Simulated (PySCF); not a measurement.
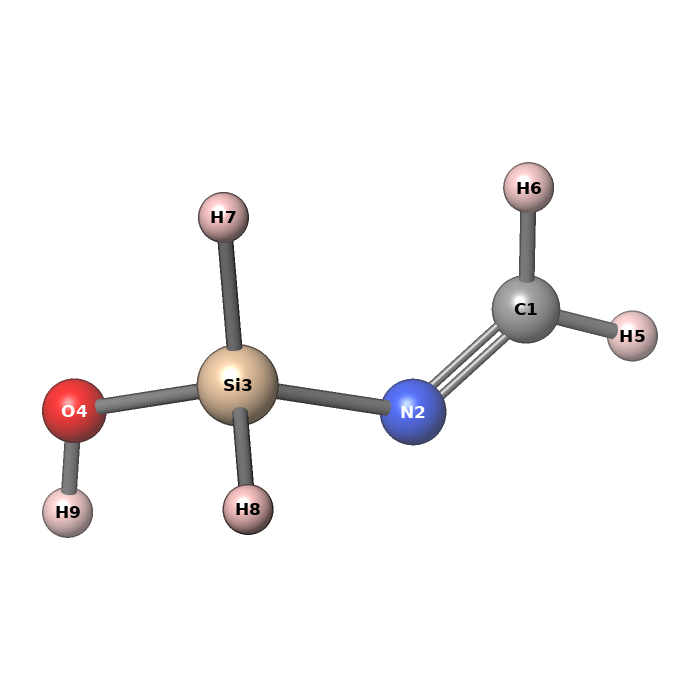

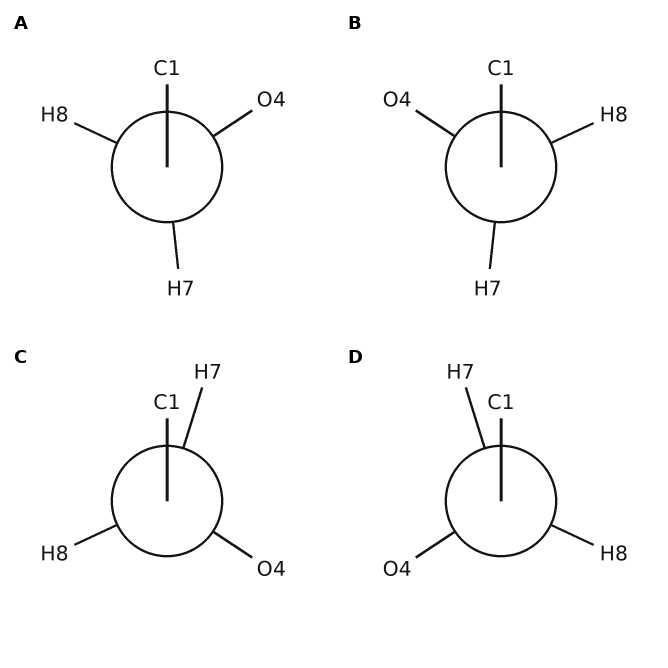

Atoms fade into the background with distance from the viewer. Bonds that would overlap in a projection are set slightly apart. The computed structure is the end point of a PBE0-D3(BJ)/def2-SVP optimisation. No frequency run is at hand to confirm it as a minimum.

Which Newman projection shows the view along N2–Si3, with N2 in front?

Answer. C. The torsion angle C1–N2–Si3–O4 is 124°, anticlinal.

Time and hardware: the PBE0-D3(BJ)/def2-SVP geometry optimisation behind this took 25 s (wall time) on one thread of Arm Neoverse V1. Shared host.
